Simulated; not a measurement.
A series of calculations on C2H9PSi

Part 1: Relaxation

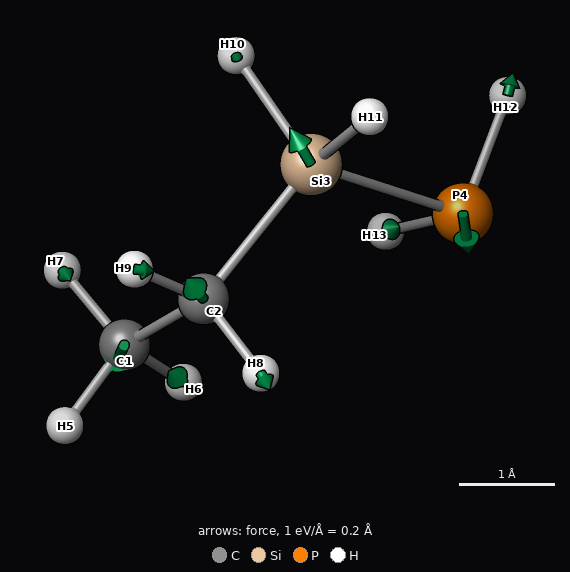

Starting geometry of C₂H₉PSi with the computed forces as green arrows. A ball-and-stick model, seen from a free direction.

The run was meant to prepare an end point of a later path (inversion) calculation, from a guessed geometry; whether the relaxed structure still is that end point isn't judged here.

The calculation used RHF/def2-SVPD. Set-up: no spin polarisation; force threshold 0.015 eV/Å; at most 40 steps.

Q: Is this structure relaxed? If not, where do the atoms go?

A: It isn't relaxed: the largest force vector, on C1, is 4.28 eV/Å. The final displacements follow the starting forces only in part (cosine between the two patterns 0.40). H13 moves most after the best rigid fit: 0.17 Å. Largest moves by element: H 0.17 Å, P 0.12 Å, C 0.08 Å, Si 0.06 Å. Near-neighbour distances that change, for instance: Si3–P4 2.170 → 2.286 Å, C1–C2 1.465 → 1.534 Å, P4–H13 1.481 → 1.414 Å, C1–H6 1.155 → 1.092 Å. Bond angles that change, for instance: C1–C2–H9 105.1° → 109.8°, H6–C1–H7 103.7° → 107.5°, Si3–P4–H12 100.2° → 96.5°. After 8 accepted moves (9 points after the start) the energy has fallen by 44.0 kJ/mol. Largest force component: 3.3 eV/Å at the start, 0.006 eV/Å at the end. The line search rejected the trial step at point 8 of the run, counted from 0. The forces were under the threshold at step 6 (counted from 0), but the run went on from there.

Part 2: Relaxation

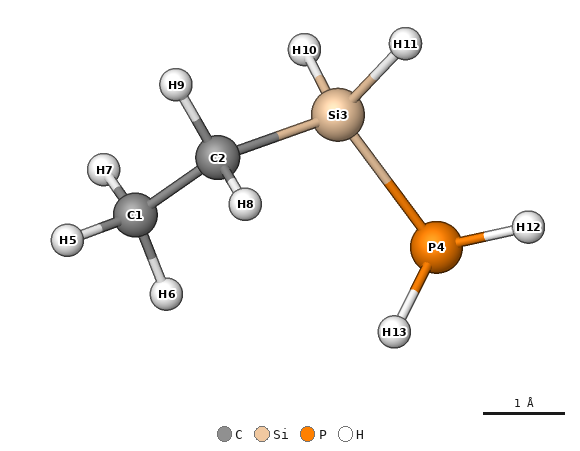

Starting structure of C₂H₉PSi. Style: ball-and-stick. Shown face on.

The run was meant to prepare an end point of a later path (inversion) calculation, from a guessed geometry; whether the relaxed structure still is that end point isn't judged here.

Level of theory: RHF/def2-SVPD.

Input
```yaml
crystal:
  periodic: [false, false, false]
  atoms:
    - { symbol: C, position_ang: [-1.1501, 0.1248, 1.2597] }
    - { symbol: C, position_ang: [-0.1811, -0.8575, 0.7682] }
    - { symbol: Si, position_ang: [1.0819, -0.2343, -0.4353] }
    - { symbol: P, position_ang: [0.2441, 0.3451, -2.3519] }
    - { symbol: H, position_ang: [-1.8871, -0.3, 1.9432] }
    - { symbol: H, position_ang: [-1.7926, 0.5818, 0.416] }
    - { symbol: H, position_ang: [-0.6865, 1.0162, 1.7537] }
    - { symbol: H, position_ang: [-0.6731, -1.6786, 0.3053] }
    - { symbol: H, position_ang: [0.3405, -1.243, 1.6907] }
    - { symbol: H, position_ang: [1.8043, 0.9612, 0.1491] }
    - { symbol: H, position_ang: [2.1085, -1.2928, -0.6737] }
    - { symbol: H, position_ang: [0.86174, -0.55456, -3.16584] }
    - { symbol: H, position_ang: [-1.05486, -0.35989, -2.25012] }
basis:
  gaussian: { orbitals: def2-SVPD }
hamiltonian:
  xc: hf
relax:
  f_tol: 0.015
  max_steps: 40
```

Run as
```bash
dft run input.yaml --threads 2 --pin off --max-ram 3072MiB --backend cpu --events-out ev --progress --plain --runs-dir out
```

What does the optimiser find from here?

The atom that moves furthest after the best rigid fit is H13 (1.05 Å). Largest moves by element: H 1.05 Å, P 0.36 Å, Si 0.17 Å, C 0.15 Å. Some distances before and after: Si3–P4 2.170 → 2.286 Å, C1–C2 1.465 → 1.533 Å, P4–H13 1.481 → 1.415 Å, C1–H6 1.155 → 1.091 Å. Bond angles that change, for instance: C1–C2–H9 105.1° → 109.9°, H5–C1–H6 103.6° → 107.5°, H6–C1–H7 103.7° → 107.4°. Among other motions, groups turn about Si3–P4 by about 55°. The energy falls by 50.3 kJ/mol in 15 accepted moves (17 points after the start). Largest force component: 3.2 eV/Å at the start, 0.011 eV/Å at the end. The line search rejected the trial steps at points 10, 11 of the run, counted from 0. The forces were under the threshold at step 12 (counted from 0), but the run went on from there. The run took 40 s on 2 threads of Intel(R) Xeon(R) 6975P-C (Granite Rapids), with other jobs on the host, peak memory 0.46 GiB.

History of the run:

| step | E − E(0), kJ/mol | largest force component, eV/Å | note |
| --- | --- | --- | --- |
| 0 | 0.00 | 3.2419 |  |
| 1 | -39.80 | 1.0306 |  |
| 2 | -41.20 | 0.3815 |  |
| 3 | -43.91 | 0.1648 |  |
| 4 | -44.32 | 0.3760 |  |
| 5 | -46.86 | 0.1361 |  |
| 6 | -48.16 | 0.0304 |  |
| 7 | -48.33 | 0.4152 |  |
| 8 | -49.81 | 0.0620 |  |
| 9 | -50.14 | 0.0263 |  |
| 10 | -50.03 | 0.2063 | rejected |
| 11 | -49.55 | 0.2477 | rejected |
| 12 | -50.20 | 0.0110 |  |
| 13 | -50.22 | 0.0691 |  |
| 14 | -50.23 | 0.0530 |  |
| 15 | -50.25 | 0.0118 |  |
| 16 | -50.25 | 0.0158 |  |
| 17 | -50.25 | 0.0112 |  |

Final geometry:

```xyz
13

C    -1.1857    0.2387    1.3573
C    -0.2321   -0.8687    0.8928
Si    0.9970   -0.3751   -0.4629
P    -0.1109    0.2635   -2.3578
H    -1.8435   -0.1184    2.1511
H    -1.8178    0.5952    0.5427
H    -0.6381    1.0989    1.7470
H    -0.8032   -1.7322    0.5376
H     0.3571   -1.2326    1.7407
H     1.8032    0.7970   -0.0337
H     1.9213   -1.5054   -0.7314
H     1.0335    0.3820   -3.1799
H    -0.4650   -1.0346   -2.7945
```

The end point in the same view:

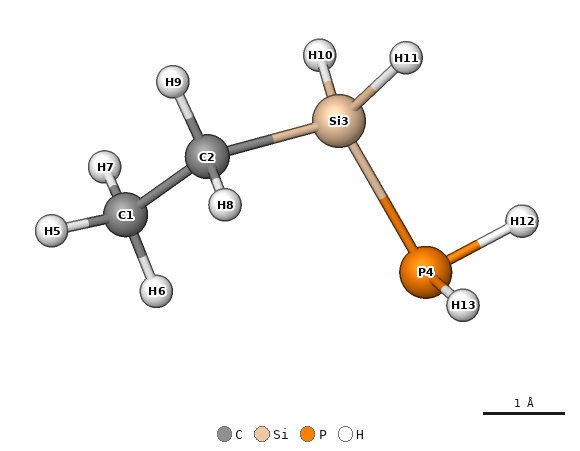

Part 3: Path

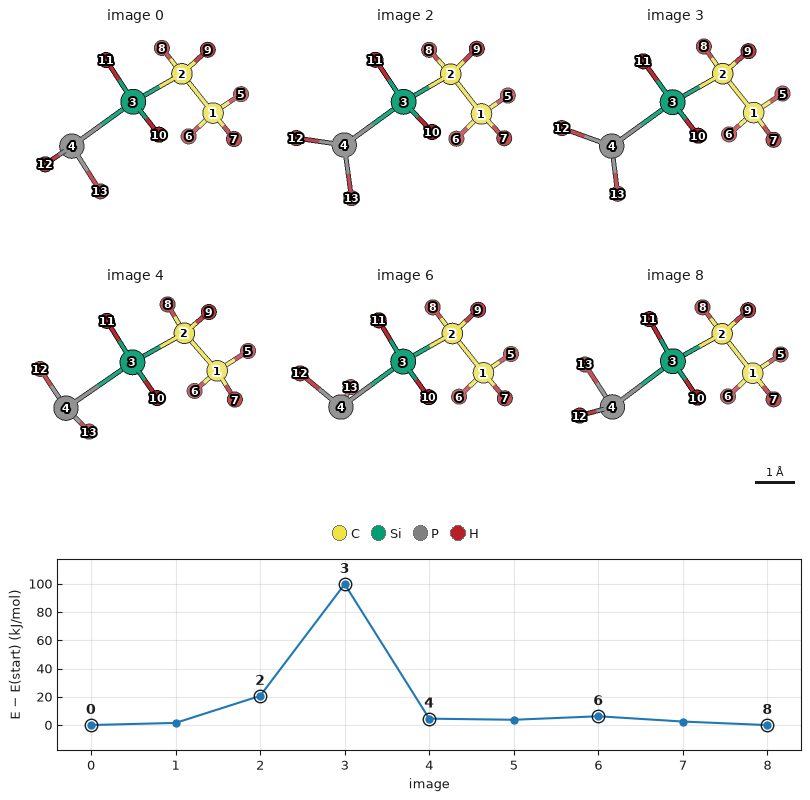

A search for the minimum-energy path of C₂H₉PSi by the nudged elastic band. Images are numbered from 0 (start) to 8 (end). Style: ball-and-stick. Shown from a free direction.

Theory: RHF/def2-SVPD. Set-up: 7 movable images; climbing image; force threshold 0.05 eV/Å; iteration limit 60; starting path through a guess of the saddle point.

> Describe the mechanism and the energy profile.

The two ends have nearly the same energy, and the highest point, image 3, lies 99.8 kJ/mol above the start. The path has more than one stage, and so few images may leave a stage unresolved. No bond forms or breaks between the ends. Bond angles that change up to the highest image, for instance: Si3–P4–H13 97.5° → 125.6°, Si3–P4–H12 96.5° → 122.1°. The band converged in 28 iterations. The largest component of the band force went from 27 to 0.049 eV/Å. The climbing image converged on the top of the path. Its vibrational analysis gives one imaginary mode (774i cm⁻¹), as a transition state must have.

The run took 6.5 min on 2 threads of Intel(R) Xeon(R) 6975P-C (Granite Rapids), on a shared host, peak memory 0.47 GiB.
